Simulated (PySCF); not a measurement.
**AtH3S3 (At(SH)3): density, localisation and related maps**

```xyz
7

At    0.4029    0.0172   -0.0455
S    -0.9108   -0.1131    2.2881
H    -0.9335    1.2442    2.4279
S    -0.9749    0.1978   -2.3374
H    -1.0597   -1.1566   -2.4793
S     3.0831   -0.0270   -0.0652
H     3.1280   -1.3896   -0.1175
```

Core potentials replace the inner electrons of At.

Method: PySCF, RKS PBE, At def2-SVP with ECP60, S def2-SVP, H def2-SVP; non-relativistic Hamiltonian with scalar-relativistic core potentials where named; density fitting.

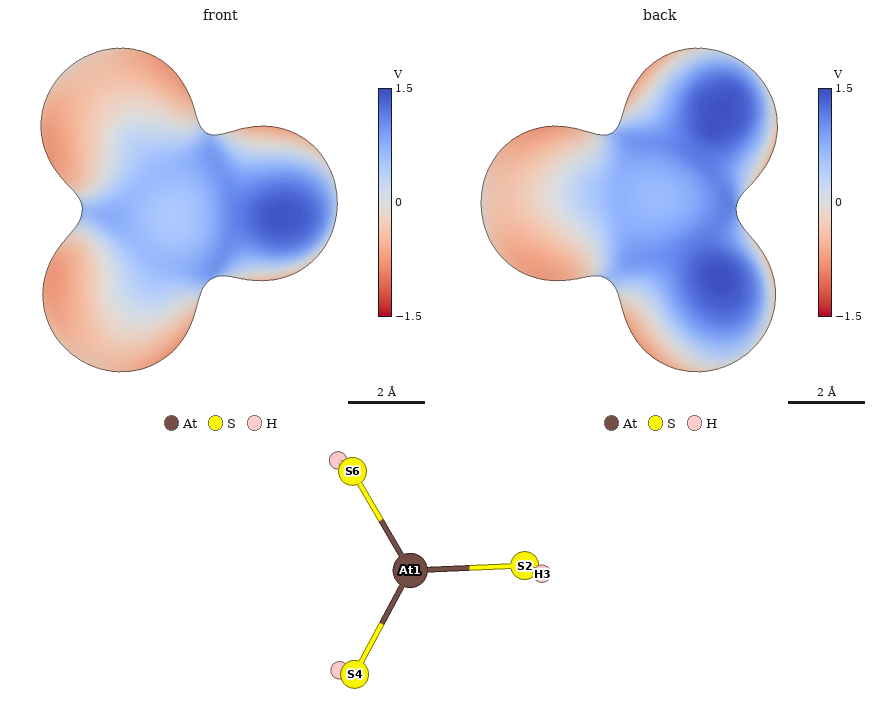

Figure 1. The electrostatic potential painted on the density surface at 0.002 e/bohr³, seen from the front and from behind; the colour scale runs from red (negative) to blue (positive). The bare structure is drawn below in the same view.

**Which sites attract a positive test charge, and which a negative one?**

A positive charge is drawn to the negative regions and a negative charge to the positive ones. The most negative region (about −0.7 V) lies over S2, S4 and S6, the most positive (about +1.5 V) over H3, H5 and H7.

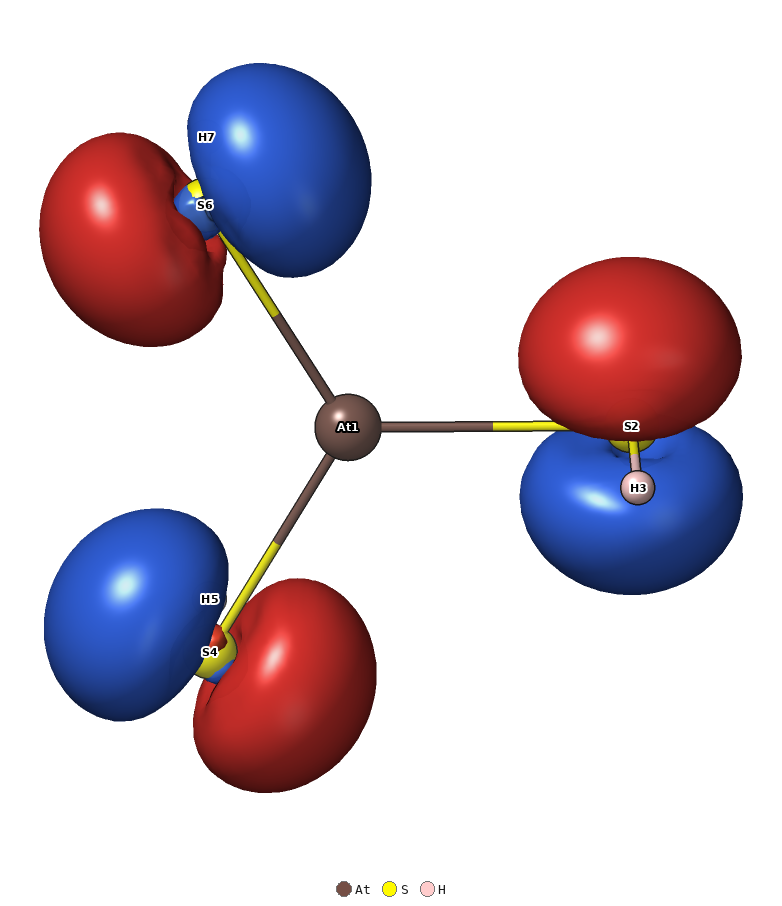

Figure 2. The HOMO at ±0.1 Å⁻³ᐟ² (blue and red are the two phases), seen at an oblique angle.

**What is the character of this orbital?**

It lies mainly on S4 (about 30 %), S6 (about 30 %) and S2 (about 30 %); largely a combination of lone pairs on S4, S6 and S2. Its energy is −6.12 eV.

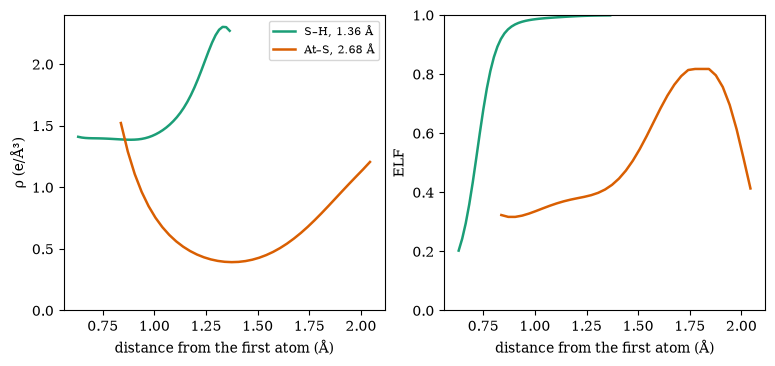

Figure 3. Electron density and electron localisation function along straight lines between neighbouring atoms. The curves leave out the atomic cores.

**What can be read from the curves?**

S–H (1.36 Å): ρ is about 1.4 e/Å³ halfway; the ELF climbs to about 1 towards the hydrogen, as it does in any bond to H.
At–S (2.68 Å): the density is about 0.4 e/Å³ at the midpoint; the ELF peaks at about 0.80 between the atoms: localised, covalent bonding.

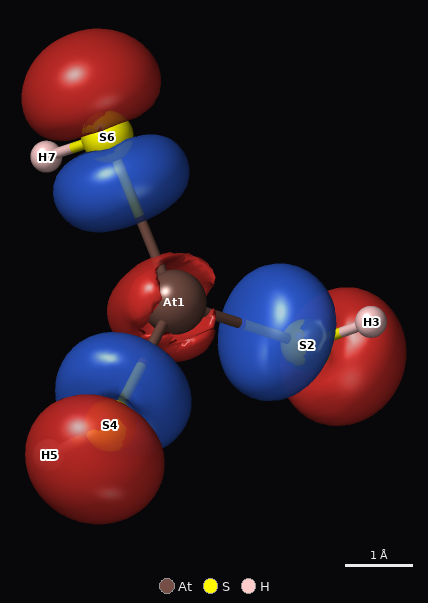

Figure 4. The HOMO−1 at ±0.1 Å⁻³ᐟ² (red and blue are the two phases), seen at a tilt.

**Describe this orbital and give its energy.**

Its weight (Hirshfeld) is mainly on S4 (about 30 %), S6 (about 30 %), S2 (about 30 %) and At1 (about 10 %); largely a combination of lone pairs on S4, S6 and S2. Its energy is −6.23 eV.

The PySCF run behind this (7 atoms in its input) took 17 s (wall time) on 2 threads of Arm Neoverse N1. The host was shared, so the time is rough.
